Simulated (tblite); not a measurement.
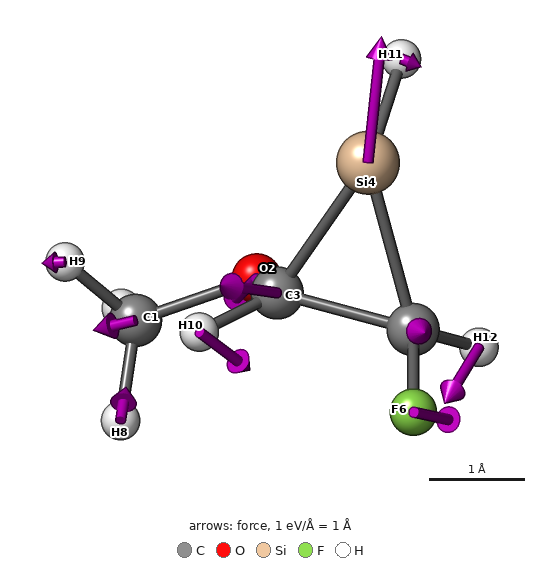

Starting geometry of C3H6FOSi (multiplicity 2) with the computed forces as purple arrows. Style: ball-and-stick. Shown from a free direction.

These are results of tblite 0.8.0, GFN2-xTB geometry optimisation, gas phase, not measurements. 

Question: Is this structure relaxed? If not, where do the atoms go?

Answer: It isn't relaxed: the largest force vector, on the Si atom, is 1.36 eV/Å. The final displacements have little in common with the starting forces (cosine between the two patterns 0.13). The largest move after the best rigid fit is that of an H atom, 0.70 Å. By element the largest moves are H 0.70 Å, O 0.50 Å, Si 0.39 Å, F 0.35 Å, C 0.30 Å. Among the contacts that change: C–Si 1.881 → 1.923 Å, C–H 1.114 → 1.088 Å, C–F 1.398 → 1.376 Å, C–O 1.375 → 1.389 Å. Among the angles between lasting bonds that change: F–C–H 119.2° → 108.6°, C–Si–H 118.6° → 108.1°, Si–C–F 112.4° → 122.4°. Among other motions, torsion angles change about C–O by about 50°. The energy falls by 0.405 eV in 78 geometry steps.

Cost: the GFN2-xTB geometry optimisation behind this (12 atoms in its input) needed 0.33 s of wall time on one thread of Arm Neoverse V2, with a peak memory of 0.18 GiB. The host was shared with other jobs.
